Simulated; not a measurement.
**Ag(111) / 5.25 Å vacuum / Ag(111) under bias**

How does Ag(111) / 5.25 Å vacuum / Ag(111) conduct as the bias rises, and where does the voltage fall?

Calculated with an electronic-structure code; plane-wave DFT, PBE, PAW files; density and current solved under bias between two reservoirs (Landauer), atoms on ideal sites.

### Step 1. The starting structure

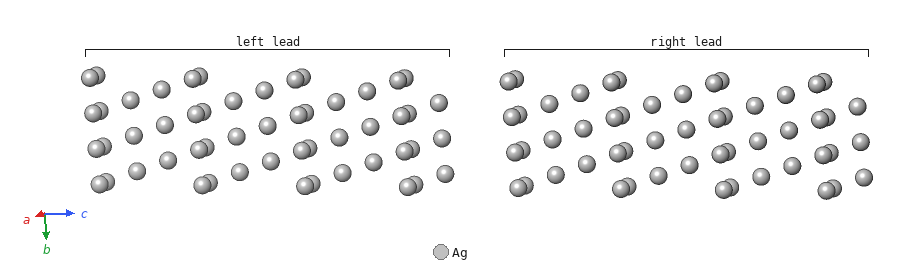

The starting structure, seen from the side, with the c axis across the page (silver light grey). 1×3×1 cells are drawn. Some periodic images of atoms are drawn too.

The cell holds 22 atoms: 22 Ag. Its edges and angles: a = 2.889 Å, b = 2.889 Å, c = 66.433 Å, α = 90.0°, β = 90.0°, γ = 120.0°. It derives from Ag. Regions: left lead, 11 atoms (11 Ag); right lead, 11 atoms (11 Ag). Vacuum lies along c.

### Step 2. Under bias

The density is solved on a 8×8 mesh with one point along the slab's normal, since vacuum closes the cell; the transmission takes a finer 16×16 mesh, because tunnelling weighs small parts of the zone. The current is taken at 300 K, and the energy step of 0.036 eV resolves that Fermi function; the density is filled with the wider smearing of 0.1 eV, which the coarser mesh needs. The outer part of each lead acts as a reservoir.

input.yaml

```yaml
crystal:
  lattice:
    - [2.8893797293, 0.0, 0.0]
    - [-1.4446898646, 2.5022762467, 0.0]
    - [0.0, 0.0, 66.4333733993]
  atoms:
    - { symbol: Ag, position: [0.0, 0.0, 0.1053687272] }
    - { symbol: Ag, position: [0.3333333333, 0.6666666667, 0.1408805272] }
    - { symbol: Ag, position: [0.6666666667, 0.3333333333, 0.1763923272] }
    - { symbol: Ag, position: [0.0, 0.0, 0.2119041272] }
    - { symbol: Ag, position: [0.3333333333, 0.6666666667, 0.2474159272] }
    - { symbol: Ag, position: [0.6666666667, 0.3333333333, 0.2829277273] }
    - { symbol: Ag, position: [0.0, 0.0, 0.3184395273] }
    - { symbol: Ag, position: [0.3333333333, 0.6666666667, 0.3539513273] }
    - { symbol: Ag, position: [0.6666666667, 0.3333333333, 0.3894631273] }
    - { symbol: Ag, position: [0.0, 0.0, 0.4249749273] }
    - { symbol: Ag, position: [0.3333333333, 0.6666666667, 0.4604867273] }
    - { symbol: Ag, position: [0.0, 0.0, 0.5395132727] }
    - { symbol: Ag, position: [0.3333333333, 0.6666666667, 0.5750250727] }
    - { symbol: Ag, position: [0.6666666667, 0.3333333333, 0.6105368727] }
    - { symbol: Ag, position: [0.0, 0.0, 0.6460486727] }
    - { symbol: Ag, position: [0.3333333333, 0.6666666667, 0.6815604727] }
    - { symbol: Ag, position: [0.6666666667, 0.3333333333, 0.7170722727] }
    - { symbol: Ag, position: [0.0, 0.0, 0.7525840728] }
    - { symbol: Ag, position: [0.3333333333, 0.6666666667, 0.7880958728] }
    - { symbol: Ag, position: [0.6666666667, 0.3333333333, 0.8236076728] }
    - { symbol: Ag, position: [0.0, 0.0, 0.8591194728] }
    - { symbol: Ag, position: [0.3333333333, 0.6666666667, 0.8946312728] }
kpoints:
  mp_grid: { grid: [8, 8, 1] }
hamiltonian:
  xc: pbe
scf:
  occupations: { method: fermi_dirac, width: 0.1 }
  max_iter: 80
output:
  current_voltage:
    leads: [[4, 5], [15, 16]]
    bias: [0.3, 0.6, 1.0, 1.5, 2.0]
    kmesh: [16, 16]
    de: 0.036
    electrode_ends: [10, 11]
  write_potential: true
  write_density: true
  volumetric_format: npy
  elf: true
```

Run with:

```
$ dft run input.yaml --threads 4 --pin off --max-ram 15360MiB --backend cpu --events-out ev --progress --plain --runs-dir out
```

Numbers of over 12 decimals in the logs are rounded to 6 here.

The program printed:

```text
Engine: dft, x86_64-unknown-linux-gnu
Pseudopotentials: kind: paw
Pseudopotential: Ag, paw, valence charge 19, recommended cutoff 420 eV (normal), Ag.paw
Functional definition: PBE
  parameter kappa = 0.804
  parameter beta = 0.066725
  exchange = pbe_x(kappa = kappa, mu = beta*pi^2/3)
  correlation = pbe_c(beta = beta)
Crystal: 22 atoms, lattice volume = 480.315 Å³
Basis set: ecut = 420 eV, 9379 PW (Γ)
Bands: 251, of which v1, the nominal top of the filled ones, is band 209 counted from 1 (208 counted from 0)
Symmetry: 12 space group operations
Space group: P-3m1 (ITA 164), of the structure as read, at distance tolerance 7.8e-5 Å
k-points: 10 of 64
Non-local potential: Ag, projectors of the file, l = 0: 3, l = 1: 2, l = 2: 2, l = 3: 1
PAW form: soft (Blöchl's): semilocal exchange-correlation on the pseudo side does not see the compensation charge
PAW one-centre angular grid: Ag, 590 points (default); XC on 64 Gauss nodes
Initial density: superposition of atomic densities (neutral atoms: chi_scale 0, normalization atom), corrected by the library's trained network
Initial wavefunctions: pseudopotential atomic-orbital guess
Functional: x = pbe(κ = 0.804, μ = 0.219515), c = pbe(β = 0.066725)
SCF iter   1: F=—  HF=-166990.463685 eV  |F-HF|=—  |Δ(HF+E_count)|=         —  Δρ=1.65e-3  dr2=3.68e-1  ethr=1.77e-3  ⟨swp⟩=5.2  Hψ=8087  notcnv=0  defer=228
preconditioner: auto → LDOS  [metal: Δε(μ)=0.036 eV  Ē_g=10.508 eV  σ=0.100 eV  W_gap=0.09  n_scr=170 (ndim 8)  ℏωp=26.4 eV  f_vac=0.206  D(μ)=7.24/eV (n_scr^D=34)  β→1.0]
SCF iter   2: F=—  HF=-166990.444906 eV  |F-HF|=—  |Δ(HF+E_count)|=   1.88e-2  Δρ=7.30e-4  dr2=8.45e-3  ethr=8.79e-5  ⟨swp⟩=2.2  Hψ=3856  notcnv=0  defer=213
SCF iter   3: F=—  HF=-166990.444624 eV  |F-HF|=—  |Δ(HF+E_count)|=   2.82e-4  Δρ=5.90e-4  dr2=2.09e-3  ethr=2.02e-6  ⟨swp⟩=2.2  Hψ=4118  notcnv=0  defer=213
SCF iter   4: F=—  HF=-166990.444192 eV  |F-HF|=—  |Δ(HF+E_count)|=   4.32e-4  Δρ=8.08e-5  dr2=1.06e-4  ethr=5.01e-7  ⟨swp⟩=2.0  Hψ=4100  notcnv=0  defer=213
SCF iter   5: F=—  HF=-166990.444070 eV  |F-HF|=—  |Δ(HF+E_count)|=   1.22e-4  Δρ=3.63e-5  dr2=8.24e-6  ethr=2.53e-8  ⟨swp⟩=2.0  Hψ=3428  notcnv=0  defer=213
SCF iter   6: F=—  HF=-166990.444340 eV  |F-HF|=—  |Δ(HF+E_count)|=   2.70e-4  Δρ=1.00e-5  dr2=7.95e-7  ethr=1.97e-9  ⟨swp⟩=2.0  Hψ=3551  notcnv=0  defer=213
SCF iter   7: F=-166990.444340 eV  HF=-166990.444340 eV  |F-HF|=6.59e-8  |Δ(HF+E_count)|=   5.76e-8  Δρ=3.66e-6  dr2=9.64e-8  ethr=2.39e-11  ⟨swp⟩=13.9  Hψ=11468  notcnv=0
SCF 1 converged in 7 iterations: F = -166990.444340 eV  dr2 = 9.64e-8
  greatest PAW one-centre occupation: 1.000 electrons in one spin orbital (limit 2), on the Ag atom at site 16 (counted from 0), in its partial waves of l = 0
bias +0 V, iteration  1: dr2 4.51e-2 eV, mean Fermi level 12.5916 eV
bias +0 V, iteration  2: dr2 2.59e-3 eV, mean Fermi level 12.5867 eV
bias +0 V, iteration  3: dr2 4.17e-4 eV, mean Fermi level 12.5903 eV
bias +0 V, iteration  4: dr2 1.18e-5 eV, mean Fermi level 12.5903 eV
bias +0 V, iteration  5: dr2 1.24e-6 eV, mean Fermi level 12.5908 eV
bias +0 V, iteration  6: dr2 9.29e-8 eV, mean Fermi level 12.5911 eV
bias +0.3 V, iteration  1: dr2 2.85e1 eV, mean Fermi level 12.6010 eV
bias +0.3 V, iteration  2: dr2 3.21e0 eV, mean Fermi level 12.5916 eV
bias +0.3 V, iteration  3: dr2 1.11e-1 eV, mean Fermi level 12.5916 eV
bias +0.3 V, iteration  4: dr2 7.50e-4 eV, mean Fermi level 12.5911 eV
bias +0.3 V, iteration  5: dr2 4.54e-6 eV, mean Fermi level 12.5910 eV
bias +0.3 V, iteration  6: dr2 1.18e-6 eV, mean Fermi level 12.5910 eV
bias +0.3 V, iteration  7: dr2 2.84e-7 eV, mean Fermi level 12.5910 eV
bias +0.3 V, iteration  8: dr2 5.96e-8 eV, mean Fermi level 12.5910 eV
bias +0.6 V, iteration  1: dr2 3.20e-3 eV, mean Fermi level 12.5893 eV
bias +0.6 V, iteration  2: dr2 2.08e-4 eV, mean Fermi level 12.5891 eV
bias +0.6 V, iteration  3: dr2 1.15e-4 eV, mean Fermi level 12.5889 eV
bias +0.6 V, iteration  4: dr2 5.49e-6 eV, mean Fermi level 12.5888 eV
bias +0.6 V, iteration  5: dr2 5.18e-7 eV, mean Fermi level 12.5888 eV
bias +0.6 V, iteration  6: dr2 1.34e-8 eV, mean Fermi level 12.5888 eV
bias +1 V, iteration  1: dr2 3.31e-2 eV, mean Fermi level 12.5822 eV
bias +1 V, iteration  2: dr2 2.01e-3 eV, mean Fermi level 12.5822 eV
bias +1 V, iteration  3: dr2 1.05e-3 eV, mean Fermi level 12.5812 eV
bias +1 V, iteration  4: dr2 1.77e-5 eV, mean Fermi level 12.5812 eV
bias +1 V, iteration  5: dr2 3.04e-6 eV, mean Fermi level 12.5811 eV
bias +1 V, iteration  6: dr2 1.76e-7 eV, mean Fermi level 12.5811 eV
bias +1 V, iteration  7: dr2 4.01e-8 eV, mean Fermi level 12.5811 eV
bias +1.5 V, iteration  1: dr2 1.54e-2 eV, mean Fermi level 12.5763 eV
bias +1.5 V, iteration  2: dr2 1.14e-4 eV, mean Fermi level 12.5764 eV
bias +1.5 V, iteration  3: dr2 1.80e-4 eV, mean Fermi level 12.5764 eV
bias +1.5 V, iteration  4: dr2 4.52e-5 eV, mean Fermi level 12.5766 eV
bias +1.5 V, iteration  5: dr2 3.78e-6 eV, mean Fermi level 12.5765 eV
bias +1.5 V, iteration  6: dr2 9.18e-7 eV, mean Fermi level 12.5766 eV
bias +1.5 V, iteration  7: dr2 2.56e-7 eV, mean Fermi level 12.5766 eV
bias +1.5 V, iteration  8: dr2 9.33e-9 eV, mean Fermi level 12.5766 eV
bias +2 V, iteration  1: dr2 5.93e-2 eV, mean Fermi level 12.5763 eV
bias +2 V, iteration  2: dr2 1.05e-2 eV, mean Fermi level 12.5766 eV
bias +2 V, iteration  3: dr2 2.31e-3 eV, mean Fermi level 12.5763 eV
bias +2 V, iteration  4: dr2 3.14e-3 eV, mean Fermi level 12.5768 eV
bias +2 V, iteration  5: dr2 1.29e-4 eV, mean Fermi level 12.5766 eV
bias +2 V, iteration  6: dr2 2.43e-4 eV, mean Fermi level 12.5765 eV
bias +2 V, iteration  7: dr2 1.62e-5 eV, mean Fermi level 12.5767 eV
bias +2 V, iteration  8: dr2 2.53e-5 eV, mean Fermi level 12.5767 eV
bias +2 V, iteration  9: dr2 2.22e-6 eV, mean Fermi level 12.5767 eV
bias +2 V, iteration 10: dr2 1.38e-7 eV, mean Fermi level 12.5767 eV
bias +2 V, iteration 11: dr2 6.90e-8 eV, mean Fermi level 12.5767 eV
transmission: 87 of 870 steps passed
transmission: 174 of 870 steps passed
[...]
transmission: 870 of 870 steps passed
WARN: The output density's exchange-correlation potential varies sharply where the density is thin. Do not read a vacuum level from v_tot or v_xc, or from such a field of the output density. On a cell that repeats whose density bears no net charge and no dipole along the vacuum's axis use v_es (v_loc + v_h of the components); under efield.dipole_correction with no amplitude use v_es + v_field, which holds any externa [...]
SCF converged after 7 iterations
Free energy (F): -166990.444340 eV
Harris-Foulkes:  -166990.444340 eV  (|F-HF|=6.59e-8)
Internal energy: -166990.192496 eV  (E = F + TS)
E sigma→0 (E₀):  -166990.318418 eV
Entropy (-TS):   -0.251844 eV (-11.447 meV/atom)
Fermi energy:    12.582521 eV
--- Per-component energies (eV) ---
  E_band       = -7117.806835
  E_kinetic    = 11605.526747
  E_local      = -659478.983036  (includes V_loc(G=0)·N_el)
  E_nonlocal   = 1759.515797
  E_hartree    = 326609.681972
  E_xc         = -4068.441088
  E_vxc        = -5169.506709  (∫ρ·V_xc dr)
  E_paw        = -85844.335325  (= ΣΔE_a)
  E_vpaw       = -9053.593842  (= ΣTr[D̂ρ^β])
  E_aug_tail   = 0.007196  (compensation charges beyond the density's cutoff)
  E_ewald      = 242426.835242
  E_smearing   = -0.251844  (= −TS)
  E_closure    = 0.000000  (closes the sum)
  Σ components = -166990.444340   (vs F -166990.444340, Δ=0.00e0)
--- Band table (eV; the first three rows and the last of 10) ---
  k-point 0: bands = [... 205 lower, 9.5600, 9.5861, 9.5861, 9.5861, 9.5861, 9.6565, 9.6565, 9.6565, ... 38 higher]
  k-point 1: bands = [... 205 lower, 9.5214, 9.6036, 9.6037, 9.6761, 9.6762, 9.9502, 9.9797, 10.5684, ... 38 higher]
  k-point 2: bands = [... 205 lower, 9.7025, 9.7166, 9.7166, 10.2976, 10.3234, 11.0213, 11.0574, 11.8375, ... 38 higher]
  k-point 9: bands = [... 205 lower, 14.9292, 15.0603, 15.0641, 15.2491, 15.2551, 15.4862, 15.4916, 15.7515, ... 38 higher]
--- Current–voltage curve ---
  leads      : [4, 5] from 7.00 to 30.59 and [15, 16] from 35.84 to 59.43 Å, reservoirs outside 22.01 and 44.42
  electrodes : end at 30.59 and 35.84 Å
  density    : 271 bands, filled at a thermal energy of 1.000e-1 eV; current at 300 K
  bias (V)   current (A)   every other point   every other energy   edges, levels   drop (V)   electrons moved   misfit (meV)   iterations
        +0      0.0000e0            0.0000e0             0.0000e0        0.0000e0     +0.000            0.00e0           43.9   6
      +0.3     9.1606e-7           1.0020e-6            9.1609e-7      2.2558e-12     +0.289           4.04e-3           44.8   8
      +0.6     1.7545e-6           2.0137e-6            1.7546e-6      1.0058e-11     +0.577           8.16e-3           46.2   6
        +1     2.4727e-6           2.6494e-6            2.4727e-6      2.3491e-16     +0.956           1.22e-2           50.1   7
      +1.5     3.3273e-6           3.0689e-6            3.3275e-6      6.4110e-13     +1.446           1.84e-2           53.0   8
        +2     3.8623e-6           3.7889e-6            3.8622e-6      3.7078e-13     +1.941           2.67e-2           52.6   11
  At 0 V the conductance is 3.1059e-6 S, 4.2958e13 S/m².
```

Run time: 7.5 min. Hardware: 4 threads of Intel Xeon Platinum 8259CL at 2.50GHz (Skylake/Cascade Lake), shared host; peak memory 4.2 GiB.

This step gave:

```yaml
free_energy: -166990.4443 eV
energy_at_zero_smearing: -166990.3184 eV
fermi_energy: 12.58 eV
conductance_at_0_v: 4.30e13 S/m²
conductance_at_0_v_per_cell: 0.04009 G₀
current_at_0p3_v: 9.16e-7 A
voltage_drop_at_0p3_v: 0.2892 V
current_at_0p6_v: 1.75e-6 A
voltage_drop_at_0p6_v: 0.5771 V
current_at_1_v: 2.47e-6 A
voltage_drop_at_1_v: 0.9558 V
current_at_1p5_v: 3.33e-6 A
voltage_drop_at_1p5_v: 1.446 V
current_at_2_v: 3.86e-6 A
voltage_drop_at_2_v: 1.941 V
cell_area: 7.230 Å²
```

Cell area 7.230 Å². The current through one cell, I by bias:

| bias (V) | current through one cell, I (μA) |
| --- | --- |
| 0.000 | 0 |
| 0.300 | 0.916 |
| 0.600 | 1.75 |
| 1.000 | 2.47 |
| 1.500 | 3.33 |
| 2.000 | 3.86 |

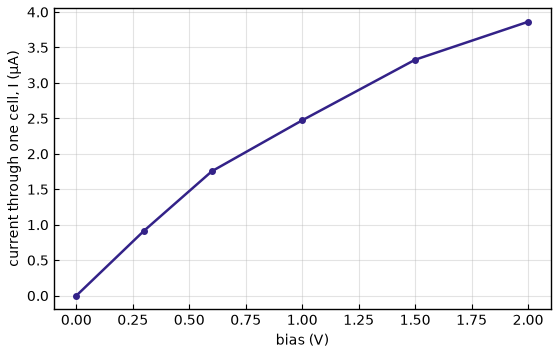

Current through one cell, I against bias.

Curves for up to five of the biases; the window between the two Fermi levels is ±V/2. Transmission per spin, zone mean against energy, zero at the mean Fermi level; read off at these points:

| energy (eV) | 0 V | 0.3 V | 0.6 V | 1.5 V | 2 V |
| --- | --- | --- | --- | --- | --- |
| -1.20 | - | - | - | - | 0.0145 |
| -1.00 | - | - | - | 0.0170 | 0.0151 |
| -0.80 | - | - | - | 0.0191 | 0.0171 |
| -0.60 | - | - | - | 0.0207 | 0.0200 |
| -0.40 | - | 0.0327 | 0.0309 | 0.0244 | 0.0206 |
| -0.20 | 0.0402 | 0.0350 | 0.0316 | 0.0259 | 0.0216 |
| -0.11 | 0.0430 | 0.0350 | 0.0344 | 0.0263 | 0.0221 |
| 0.00 | 0.0393 | 0.0391 | 0.0384 | 0.0281 | 0.0243 |
| 0.20 | 0.0487 | 0.0483 | 0.0450 | 0.0284 | 0.0291 |
| 0.32 | - | 0.0547 | 0.0427 | 0.0318 | 0.0324 |
| 0.40 | - | 0.0471 | 0.0461 | 0.0345 | 0.0335 |
| 0.43 | - | 0.0487 | 0.0469 | 0.0355 | 0.0321 |
| 0.60 | - | - | - | 0.0420 | 0.0288 |
| 0.65 | - | - | - | 0.0430 | 0.0303 |
| 0.80 | - | - | - | 0.0341 | 0.0328 |
| 1.00 | - | - | - | 0.0413 | 0.0339 |
| 1.20 | - | - | - | - | 0.0417 |

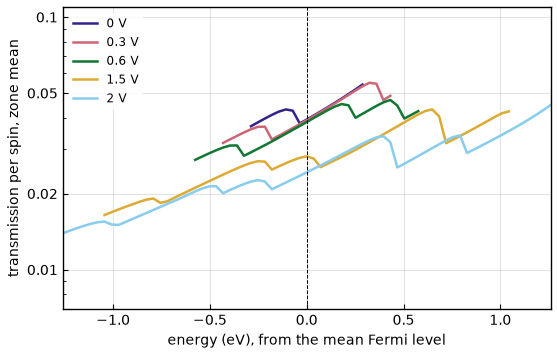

Transmission per spin, zone mean against energy.

Table of open channels of the leads at 0 V, zone mean by energy, zero at the Fermi level:

| energy (eV) | channels left | channels right |
| --- | --- | --- |
| -0.288 | 0.832 | 0.832 |
| -0.252 | 0.832 | 0.832 |
| -0.216 | 0.832 | 0.832 |
| -0.180 | 0.832 | 0.832 |
| -0.144 | 0.832 | 0.832 |
| -0.108 | 0.832 | 0.832 |
| -0.072 | 0.832 | 0.832 |
| -0.036 | 0.809 | 0.809 |
| 0.000 | 0.809 | 0.809 |
| 0.036 | 0.809 | 0.809 |
| 0.072 | 0.809 | 0.809 |
| 0.108 | 0.809 | 0.809 |
| 0.144 | 0.809 | 0.809 |
| 0.180 | 0.809 | 0.809 |
| 0.216 | 0.809 | 0.809 |
| 0.252 | 0.809 | 0.809 |
| 0.288 | 0.809 | 0.809 |

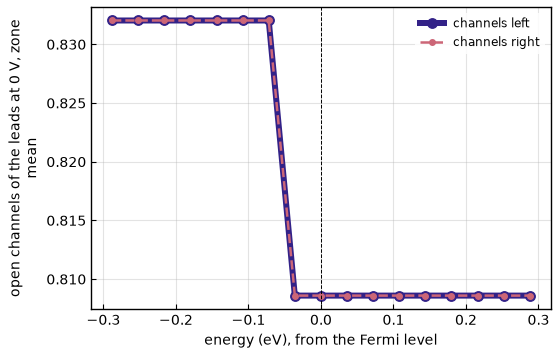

Open channels of the leads at 0 V, zone mean, plotted against energy.

The Hartree potential energy less that at 0 V, planar mean by z:

| z (Å) | 0.3 V (eV) | 0.6 V (eV) | 1 V (eV) | 1.5 V (eV) | 2 V (eV) |
| --- | --- | --- | --- | --- | --- |
| 0 | -0.00415 | -0.00826 | -0.0133 | -0.0134 | -0.00969 |
| 10 | 0.149 | 0.296 | 0.487 | 0.732 | 0.981 |
| 20 | 0.143 | 0.284 | 0.468 | 0.712 | 0.960 |
| 30 | 0.143 | 0.288 | 0.475 | 0.711 | 0.955 |
| 40 | -0.142 | -0.283 | -0.463 | -0.702 | -0.952 |
| 50 | -0.147 | -0.296 | -0.498 | -0.749 | -0.998 |
| 60 | -0.150 | -0.301 | -0.508 | -0.762 | -1.01 |

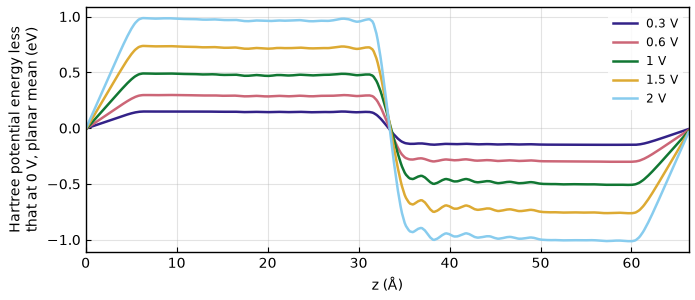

Hartree potential energy less that at 0 V, planar mean against z.

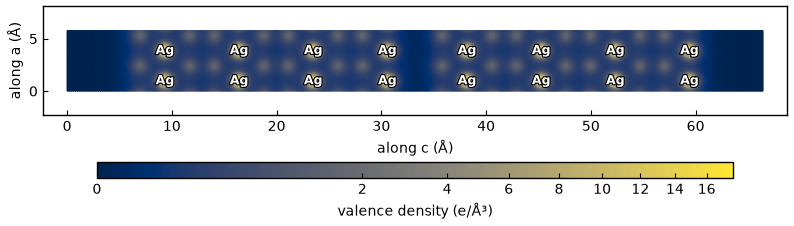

Valence density in the ca plane at fractional y = 0.667, with atoms of Ag within 0.2 Å of it. It is the smooth field of the valence electrons, not physical close to the nuclei. The colour scale is stretched toward low values.

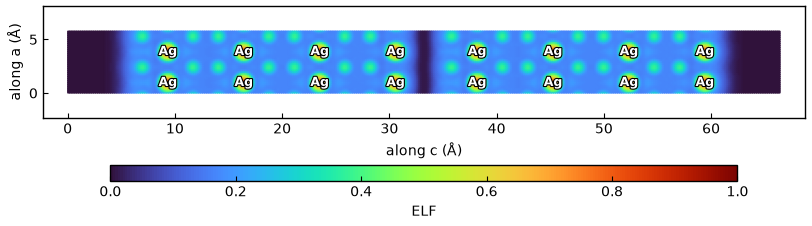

ELF in the ca plane at fractional y = 0.667, with atoms of Ag within 0.2 Å of it. It is the smooth field of the valence electrons, not physical close to the nuclei.

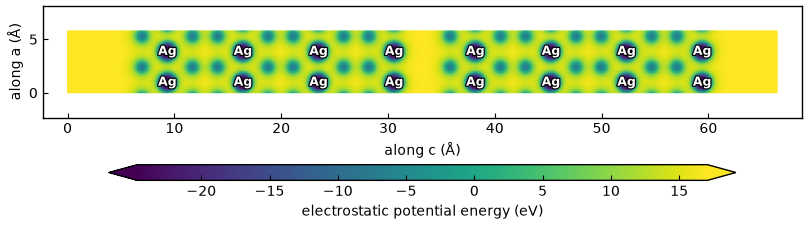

Electrostatic potential energy in the ca plane at fractional y = 0.667, with atoms of Ag within 0.2 Å of it. With pseudopotentials it is smooth inside the atoms' cores, unlike the true potential.

The biased cycles converged, and the potential of a lead differs from one period to the next by at most 53 meV, more than the few hundredths of an eV wanted.

By hand: at 2 V the transmission averages 0.0249 per spin between −V/2 and V/2, so I ≈ G0 T V = 7.748×10⁻⁵ S × 0.0249 × 2 V = 3.9e-6 A, against 3.9e-6 A from the program's sum.

### Step 3. Slope of the curve

This step: plane-wave DFT, PBE, PAW files; density and current solved under bias between two reservoirs (Landauer), differences of the sweep.

The dI/dV by differences by bias:

| bias (V) | dI/dV by differences (G0 a cell) |
| --- | --- |
| 0.150 | 0.0394 |
| 0.450 | 0.0361 |
| 0.800 | 0.0232 |
| 1.250 | 0.0221 |
| 1.750 | 0.0138 |

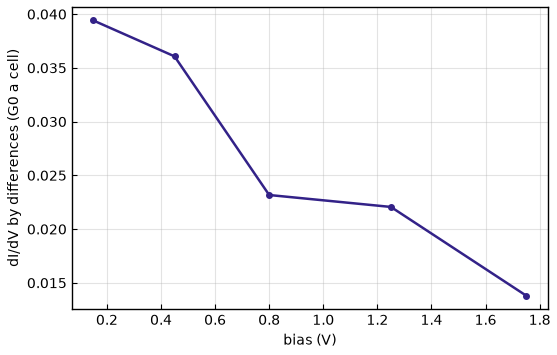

dI/dV by differences, plotted against bias.

### Step 4. The same junction, with changed settings

The same run once more with an input made wrong on purpose.

This step: plane-wave DFT, PBE, PAW files; density and current solved under bias between two reservoirs (Landauer), atoms on ideal sites; changed: output.current_voltage.de = 0.1.

Changes to input.yaml since step 2:

```diff
@@ -40,3 +40,3 @@
     kmesh: [16, 16]
-    de: 0.036
+    de: 0.1
     electrode_ends: [10, 11]
@@ -45,2 +45 @@
   volumetric_format: npy
-  elf: true
```

The program printed:

```text
Error: inconsistent input (output.current_voltage.de, output.current_voltage.temperature): de is over the widest step at this temperature, 0.0387 eV: lower de, or raise temperature
```

It took 4.1 s on 4 threads; peak memory 0.086 GiB.

The input was rejected at the start.

The program's message: “Error: inconsistent input (output.current_voltage.de, output.current_voltage.temperature): de is over the widest step at this temperature, 0.0387 eV: lower de, or raise temperature”

The change that led to it: output.current_voltage.de = 0.1.

### Step 5. Results

| Item | Value |
| --- | --- |
| conductance at 0 V | 4.3e13 S/m² |
| current density at 0.3 V | 1.27e13 A/m² |
| current density at 0.6 V | 2.43e13 A/m² |
| current density at 1 V | 3.42e13 A/m² |
| current density at 1.5 V | 4.60e13 A/m² |
| current density at 2 V | 5.34e13 A/m² |
| voltage drop at 2 V | 1.94 V |

In words: The junction passes 5.3e13 A/m² at 2 V and has a conductance of 4.3e13 S/m² at 0 V. With 0.040 G0 per surface cell the junction is in the tunnelling regime. 97.1 % of the bias falls between the cuts in the two leads at 2 V, the rest at the reservoirs. I/V changes by a factor of 0.63 from 0.3 to 2 V: the curve is sublinear. It stays within a tenth of its first value up to 0.6 V. At such a bias the atoms are still frozen at their places and the functional is that of the ground state; both are approximations. The leads' potential fails to repeat by up to 53 meV, more than the few hundredths of an eV wanted. On every other k-point the current differs by up to 15 % (at 0.6 V), so the mesh isn't converged.

[Logs are printed without paths, hosts, clocks, repeated set-up lines and the standing remarks that a program may print on its own settings, such as how far it seeks lower states.]

[Hosts, paths, dates, database ids (printed as entryN), source tags and the programs' standing remarks are cut or masked in the printed files.]
